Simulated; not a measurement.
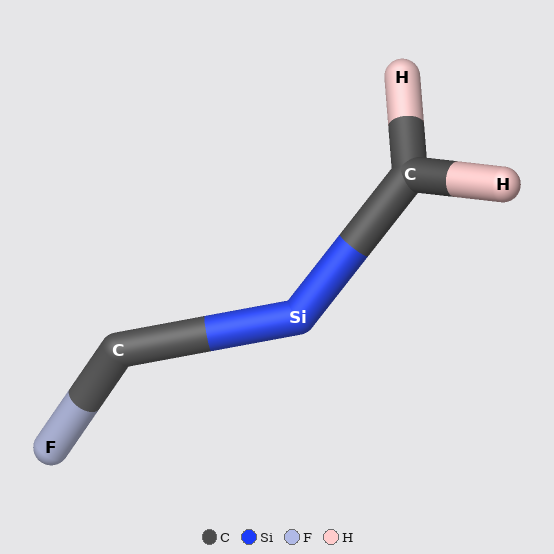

Charge −1, singlet. Computed geometry: PBE0-D4/def2-TZVPD optimisation. No frequency run is at hand to confirm it as a minimum. Properties computed with RKS PBE0-D4/def2-TZVPPD.

What is the HOMO energy (Kohn–Sham orbital)?

Answer. −0.20 eV.

Run time: the PBE0-D4/def2-TZVPPD run behind this (6 atoms in its input) took 3.2 s (wall time) on 2 threads of Arm Neoverse V2. The host was shared, and the program was a development build.
